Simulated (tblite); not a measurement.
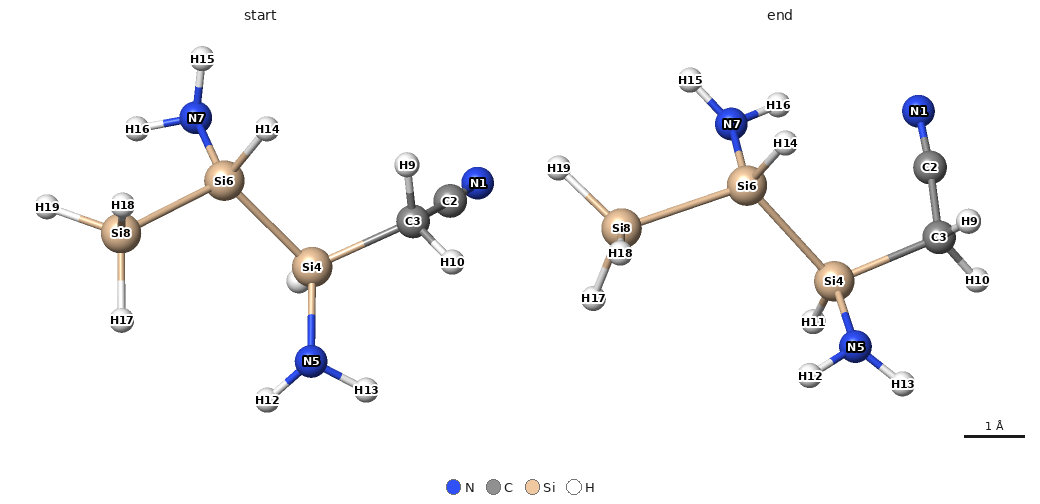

The structure of C$_{2}$H$_{11}$N$_{3}$Si$_{3}$ before (left) and after (right) a relaxation, at one scale.

A ball-and-stick model, seen at a tilt.

All numbers below come from tblite 0.8.0, GFN2-xTB geometry optimisation, gas phase. 

Summarise the run.

Answer. The atom that moves furthest after the best rigid fit is H16 (2.07 Å). Largest moves by element: H 2.07 Å, N 1.83 Å, C 0.87 Å, Si 0.43 Å. Among the contacts that change: Si4–Si6 2.197 → 2.314 Å, Si6–Si8 2.214 → 2.314 Å, C3–Si4 1.861 → 1.936 Å, Si6–N7 1.792 → 1.726 Å. Among the angles between lasting bonds that change: Si4–N5–H13 108.2° → 119.8°, Si6–N7–H16 111.5° → 120.0°, Si6–Si4–H11 110.0° → 117.8°. Among other motions, groups turn about C3–Si4 by about 70°, Si6–Si8 by about 35°, Si4–Si6 by about 30°. The energy falls by 0.904 eV in 269 geometry steps. Cost: 5.8 s on 1 thread of Intel(R) Xeon(R) Processor @ 2.70GHz, on a shared host.
